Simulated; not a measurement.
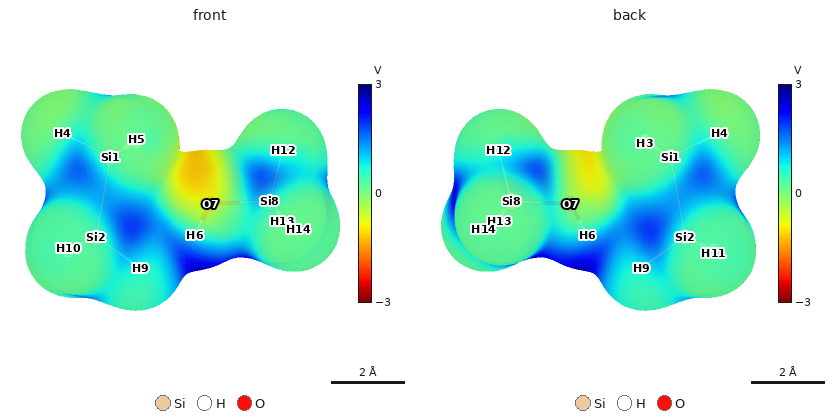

*H₆Si₂···H₄OSi. The electrostatic potential painted on the density surface at 0.004 e/bohr³, seen from the front and from behind; the colour scale runs from red (negative) to blue (positive).*

Not at a stationary point (largest force 1.2 eV/Å).

Method: RKS B3LYP-D4/def2-SVP.

```xyz
14

Si   -1.5453   -0.5506    1.1815
Si    0.4905   -0.3717    2.1442
H    -1.5502   -1.5571    0.0861
H    -2.4686   -1.0407    2.2564
H    -2.0589    0.7620    0.7048
H     1.0306    0.4461   -0.3980
O     0.3041    0.4889   -1.0371
Si    0.6473    0.6642   -2.6630
H     1.5928    0.0917    1.2387
H     0.4422    0.6022    3.2755
H     0.9290   -1.6926    2.6877
H    -0.6665    0.6998   -3.3555
H     1.4600   -0.4736   -3.1898
H     1.3929    1.9312   -2.9314
```

**Describe the electrostatic potential map.**

The most negative region (about −1.2 V, or −28 kcal/mol for a unit charge) lies over O7, the most positive (about +2.6 V, or +60 kcal/mol for a unit charge) over H6 and Si8. O7 is a likely acceptor of a hydrogen bond.

Timing: the B3LYP-D4/def2-SVP relaxation behind this (14 atoms in its input) needed 19 s on 2 threads of Intel Xeon 6975P-C (Granite Rapids), with a peak memory of 0.29 GiB. The host was shared with other jobs. The program was a development build.
